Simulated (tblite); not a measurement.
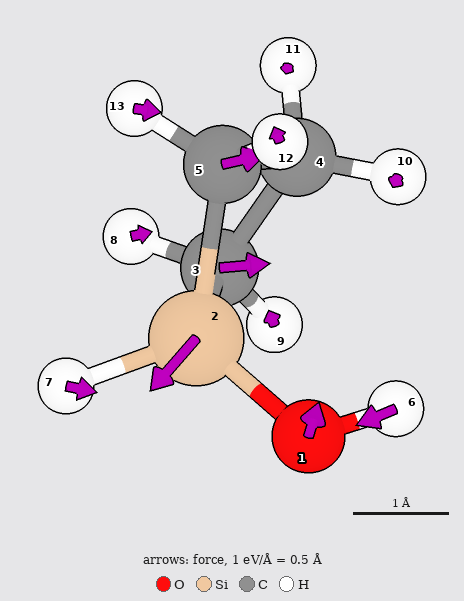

Starting geometry of C₃H₈OSi with the computed forces as purple arrows. A ball-and-stick model, seen from a free direction.

Level of theory: GFN2-xTB geometry optimisation, gas phase in tblite 0.8.0. 

What follows when this structure is relaxed?

Answer. It isn't relaxed: the largest force vector, on C4, is 1.79 eV/Å. The final displacements have little in common with the starting forces (cosine between the two patterns 0.19). After 70 geometry steps the energy has fallen by 8.35 kcal/mol. The largest move after the best rigid fit is that of H10, 1.09 Å. Largest moves by element: H 1.09 Å, O 0.55 Å, C 0.43 Å, Si 0.07 Å. Some distances before and after: Si2–H7 1.489 → 1.453 Å, C3–C4 1.579 → 1.544 Å, Si2–C3 1.878 → 1.912 Å, O1–Si2 1.654 → 1.629 Å. Bond angles that change, for instance: O1–Si2–H7 112.8° → 101.1°, Si2–O1–H6 115.6° → 121.8°, Si2–C3–H8 113.2° → 118.4°. Among other motions, torsion angles change about C3–C4 by about 45°, C4–C5 by about 45°, Si2–C3 by about 35°. Cost: 0.9 s on 1 thread of Intel(R) Xeon(R) Processor @ 2.50GHz, on a shared host.
